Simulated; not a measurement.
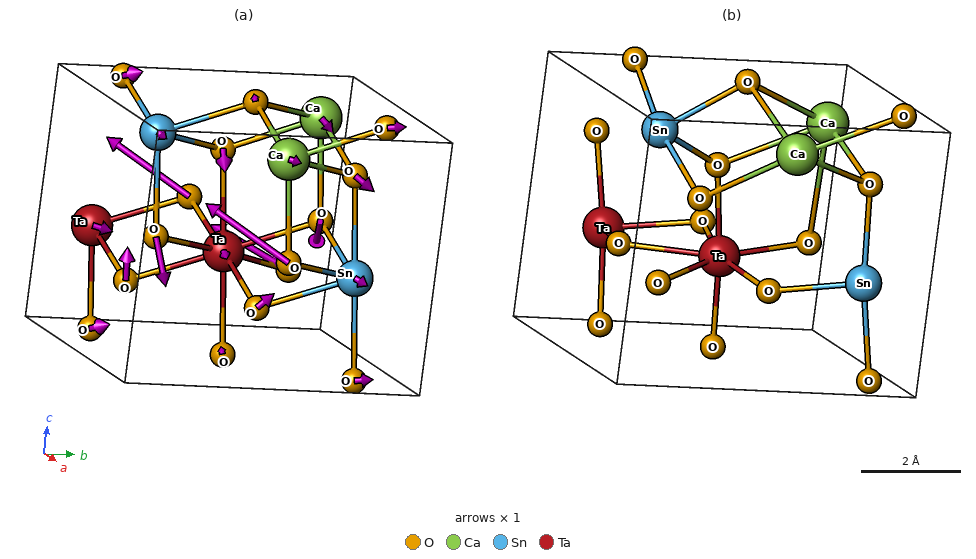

The structure of solid Ca$_{2}$Ta$_{2}$Sn$_{2}$O$_{11}$ (a generated structure, set up in P1) (coarse preliminary run) before (left) and after (right) a relaxation, at one scale. The purple arrows give the displacements (the part carried along by the change of the cell is left out), at their true length.

A ball-and-stick model of the cell of the calculation, reduced to other axes (origin shifted), seen slightly off an axis. Lengths and directions refer to the drawn axes.

Case: elements placed on the fluorite lattice at random.

These are results of DFT r2SCAN, scalar-relativistic, plane waves, PAW, not measurements. Set-up: plane-wave cutoff 500 eV; k-point mesh 2 × 2 × 2; occupations gaussian; smearing width 0.1 eV; mesh shifted by (0.5, 0.5, 0.5); no spin polarisation; cell and atoms relaxed; force threshold 0.04 eV/Å; at most 50 steps.

Q: Describe what moved and what it gained.

A: The atom that moves furthest relative to the cell is an O atom (2.13 Å along [−1 −3 2]). By element the largest moves are O 2.13 Å, Ta 0.47 Å, Ca 0.41 Å, Sn 0.34 Å. The drawn cell changes as follows: a 6.117 → 6.368 Å (+4.1 %), b 6.117 → 6.220 Å (+1.7 %), c 6.117 → 6.420 Å (+4.9 %), α 80.4° → 80.0°, β 70.5° → 70.2°, γ 60.0° → 59.2°; the volume changes by +10.0 %. Near-neighbour distances that change, for instance: O–Ta 2.143 → 4.217 Å, O–Ta 4.140 → 2.103 Å, O–Sn 4.146 → 2.143 Å, O–Ta 2.186 → 4.144 Å. New near contacts form, among them: Ca–O (4.15 → 2.47 Å), Ca–O (4.17 → 2.82 Å), O–Sn (4.15 → 2.14 Å), O–Ta (4.14 → 2.10 Å). Near contacts open, among them: Ca–O (2.11 → 3.90 Å), O–Sn (2.16 → 3.18 Å), O–Sn (2.18 → 3.17 Å), O–Sn (2.19 → 3.16 Å). Among the angles between lasting bonds that change: O–Ta–O 110.0° → 174.0°, Ta–O–Ta 109.6° → 172.2°, O–Sn–O 109.4° → 168.0°. The space group stays P1 (No. 1). The energy falls by 10.644 eV per cell of the calculation in 19 accepted moves (21 points after the start). The largest force component goes from 4.5 to 0.016 eV/Å. The pressure goes from 8.12 to 0.03 GPa. The line search rejected the trial step at point 16 of the run, counted from 0. At 1 point the geometry stayed and the basis and grid were re-selected for the new cell (energy shift of 9.5 meV per cell of the calculation at most each time). Cost: 3.8 min on 4 threads of Arm Neoverse V1, with other jobs on the host, peak memory 1.1 GiB.
